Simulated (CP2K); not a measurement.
# PM6 run of C2H3B (SMILES BC#C)

Aim: the vertical ionisation energy of C2H3B at PM6, from 2 runs. 

Program for the calculation: CP2K 2026.2.

### 1 The structure to begin with

C2H3B: 6 atoms, total charge 0, spin state singlet. SMILES: `BC#C`. The shape is that of a PBE0-D4/def2-TZVP optimisation.

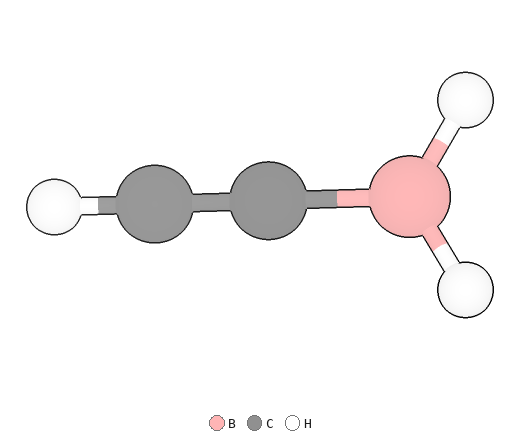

Viewed from a chosen angle; boron pink, carbon grey, hydrogen white.

### 2 Energy and gradient at PM6

File job.inp:

```
&FORCE_EVAL
  METHOD QUICKSTEP
  &DFT
    &QS
      METHOD PM6
      EPS_DEFAULT 1.0E-10
      &SE
        &COULOMB
          CUTOFF [angstrom] 50
          RC_RANGE [angstrom] 0
        &END COULOMB
        &EXCHANGE
          CUTOFF [angstrom] 50
          RC_RANGE [angstrom] 0
        &END EXCHANGE
      &END SE
    &END QS
    &POISSON
      PERIODIC NONE
      POISSON_SOLVER ANALYTIC
    &END POISSON
    &SCF
      SCF_GUESS ATOMIC
      EPS_SCF 1.0E-07
      MAX_SCF 100
      &DIAGONALIZATION
        ALGORITHM STANDARD
      &END DIAGONALIZATION
      &MIXING
        METHOD DIRECT_P_MIXING
        ALPHA 0.4
      &END MIXING
    &END SCF
    &PRINT
      &MOMENTS
        PERIODIC F
        REFERENCE COM
        MAX_MOMENT 1
      &END MOMENTS
      &MO ON
        ENERGIES T
        OCCUPATION_NUMBERS T
        NDIGITS 6
        &EACH
          QS_SCF 0
        &END EACH
        ADD_LAST NUMERIC
      &END MO
      &HIRSHFELD OFF
      &END HIRSHFELD
    &END PRINT
  &END DFT
  &SUBSYS
    &CELL
      ABC 19.7 19.4 17.9
      PERIODIC NONE
    &END CELL
    &COORD
      B      8.917300    10.206000     8.591550
      C     10.026300     9.334600     9.103750
      C     10.920400     8.632100     9.516350
      H      7.991500     9.715400     8.020150
      H      8.964400    11.386900     8.757250
      H     11.708500     8.013100     9.879850
    &END COORD
  &END SUBSYS
  &PRINT
    &FORCES ON
    &END FORCES
  &END PRINT
&END FORCE_EVAL

&GLOBAL
  PROJECT_NAME job
  RUN_TYPE ENERGY_FORCE
  PRINT_LEVEL MEDIUM
&END GLOBAL
```

Command:

```
OMP_NUM_THREADS=1 cp2k.psmp -i job.inp -o job.out
```

Log:

```text
CP2K| version string:                                       CP2K version 2026.2
[...]
 GLOBAL| Method name                                                        CP2K
[...]
 GLOBAL| Run type                                                   ENERGY_FORCE
[...]
                             - Atoms:                                          6
[...]
                             - Spherical basis functions:                     15
[...]
 Number of electrons:                                                         14
[...]
     1 P_Mix/Diag. 0.40E+00    0.0     0.79393461        -8.4686526153 -8.47E+00
[...]
    18 DIIS/Diag.  0.87E-07    0.0     0.00000008       -12.4406910649 -8.53E-14
  *** SCF run converged in    18 steps ***
  Core-core repulsion energy [eV]:                            518.90243622675325
  Core Hamiltonian energy [eV]:                              -522.12811804282478
  Two-electron integral energy [eV]:                         -670.60547638260459
  Electronic energy [eV]:                                    -857.43085623412708
  Total energy [eV]:                                         -338.52842000737382
  Atomic reference energy [eV]:                               341.16427799195105
  Heat of formation [kcal/mol]:                                60.78433394736687
[...]
 SE_DIPOLE| Moment [Debye]         -0.15322905       0.12005308      -0.07010286
 SE_DIPOLE| Derivative [a.u.]       0.00000000       0.00000000       0.00000000
 ENERGY| Total FORCE_EVAL ( QS ) energy [hartree]            -12.440691064883461
 FORCES| Atomic forces [hartree/bohr]
 FORCES|   Atom     x               y               z               |f|
 FORCES|      1 -8.11259535E-03  6.34380436E-03 -3.72783516E-03   1.09523884E-02
 FORCES|      2  4.36054802E-03 -3.42564348E-03  2.00078444E-03   5.89512940E-03
 FORCES|      3  7.23341380E-03 -5.66681086E-03  3.32438485E-03   9.77172223E-03
 FORCES|      4  5.92588115E-03 -4.73711566E-04  3.22558233E-03   6.76349403E-03
 FORCES|      5  2.58880178E-03 -6.19109132E-03  6.99186395E-04   6.74687839E-03
 FORCES|      6 -1.19960494E-02  9.41345287E-03 -5.52210286E-03   1.62176421E-02
 FORCES| Sum    -5.27355937E-16  1.07552856E-16  1.99493200E-16
 FORCES| Total atomic force                                       5.73994283E-16
[...]
```

Wall time 1.2 s (1 thread of Intel Xeon Platinum 8259CL at 2.50GHz (Skylake/Cascade Lake), shared host); peak memory 0.18 GiB.

### 3 The doublet cation

File calc.inp:

```
&global
  project calc
  run_type ENERGY_FORCE
  print_level MEDIUM
&end global

&force_eval
  method QUICKSTEP
  &dft
    charge 1
    multiplicity 2
    unrestricted_kohn_sham T
    &qs
      method PM6
      eps_default 1.0E-10
      &se
        &coulomb
          cutoff [angstrom] 50
          rc_range [angstrom] 0
        &end coulomb
        &exchange
          cutoff [angstrom] 50
          rc_range [angstrom] 0
        &end exchange
      &end se
    &end qs
    &poisson
      periodic NONE
      poisson_solver ANALYTIC
    &end poisson
    &scf
      scf_guess ATOMIC
      eps_scf 1.0E-07
      max_scf 100
      added_mos 4
      &diagonalization
        algorithm STANDARD
      &end diagonalization
      &mixing
        method DIRECT_P_MIXING
        alpha 0.4
      &end mixing
    &end scf
    &print
      &moments
        periodic F
        reference COM
        max_moment 1
      &end moments
      &mo ON
        energies T
        occupation_numbers T
        ndigits 6
        &each
          qs_scf 0
        &end each
        add_last NUMERIC
      &end mo
      &hirshfeld OFF
      &end hirshfeld
    &end print
  &end dft
  &subsys
    &cell
      abc [angstrom] 19.7 19.4 17.9
      periodic NONE
    &end cell
    &coord
      B      8.917300    10.206000     8.591550
      C     10.026300     9.334600     9.103750
      C     10.920400     8.632100     9.516350
      H      7.991500     9.715400     8.020150
      H      8.964400    11.386900     8.757250
      H     11.708500     8.013100     9.879850
    &end coord
  &end subsys
  &print
    &forces ON
    &end forces
  &end print
&end force_eval
```

Command:

```
OMP_NUM_THREADS=1 cp2k.psmp calc.inp > calc.out
```

Log:

```text
CP2K| version string:                                       CP2K version 2026.2
[...]
 GLOBAL| Method name                                                        CP2K
[...]
 GLOBAL| Run type                                                   ENERGY_FORCE
[...]
                             - Atoms:                                          6
[...]
                             - Spherical basis functions:                     15
[...]
 Number of electrons:                                                          7
[...]
     1 P_Mix/Diag. 0.40E+00    0.0     0.39049943        -8.1246639387 -8.12E+00
[...]
    27 DIIS/Diag.  0.39E-07    0.0     0.00000008       -12.0658326880 -7.82E-14
  *** SCF run converged in    27 steps ***
  Core-core repulsion energy [eV]:                            518.90243622675325
  Core Hamiltonian energy [eV]:                              -494.80943801047493
  Two-electron integral energy [eV]:                         -704.84200607624803
  Electronic energy [eV]:                                    -847.23044104859889
  Total energy [eV]:                                         -328.32800482184570
  Atomic reference energy [eV]:                               341.16427799195105
  Heat of formation [kcal/mol]:                               296.01151487547355
[...]
 SE_DIPOLE| Moment [Debye]          0.53107612      -0.41738262       0.24613322
 SE_DIPOLE| Derivative [a.u.]       0.00000000       0.00000000       0.00000000
 ENERGY| Total FORCE_EVAL ( QS ) energy [hartree]            -12.065832687988749
 FORCES| Atomic forces [hartree/bohr]
 FORCES|   Atom     x               y               z               |f|
 FORCES|      1  2.72442047E-02 -2.14230461E-02  1.25991447E-02   3.68772564E-02
 FORCES|      2 -7.28213975E-02  5.72114734E-02 -3.36250503E-02   9.85228533E-02
 FORCES|      3  5.64265554E-02 -4.43195101E-02  2.60290930E-02   7.63262000E-02
 FORCES|      4 -6.62036740E-03  1.27194232E-03 -3.52483543E-03   7.60733637E-03
 FORCES|      5 -3.48216265E-03  6.68155543E-03 -1.14510622E-03   7.62101751E-03
 FORCES|      6 -7.46832523E-04  5.77585061E-04 -3.33245827E-04   1.00120732E-03
 FORCES| Sum    -4.71844785E-16  3.12250226E-17 -9.88792381E-17
 FORCES| Total atomic force                                       4.83104137E-16
[...]
```

Wall time 1.4 s (1 thread of Intel Xeon Platinum 8259CL at 2.50GHz (Skylake/Cascade Lake), shared host); peak memory 0.19 GiB.

### 4 What came out

At PM6:

| quantity | value |
| --- | --- |
| singlet C2H3B: total energy | -12.44069 Eh |
| singlet C2H3B: dipole moment | 0.21 D |
| singlet C2H3B: HOMO energy | -10.45 eV |
| singlet C2H3B: heat of formation at this unrelaxed shape | 60.8 kcal/mol |
| singlet C2H3B: largest force on an atom | 0.834 eV/Å |
| doublet cation: total energy | -12.06583 Eh |
| doublet cation: HOMO energy (highest over α and β) | -17.32 eV |
| doublet cation: LUMO energy (lowest over α and β) | -9.94 eV |
| doublet cation: heat of formation at this unrelaxed shape | 296.0 kcal/mol |
| doublet cation: largest force on an atom | 5.066 eV/Å |
| vertical ionisation energy (to the doublet cation) | 10.200 eV |

What this shows: The vertical ionisation energy comes to 10.20 eV (984 kJ/mol). The largest force (singlet C2H3B) is 0.83 eV/Å: the shape isn't a stationary point for this species at this level.
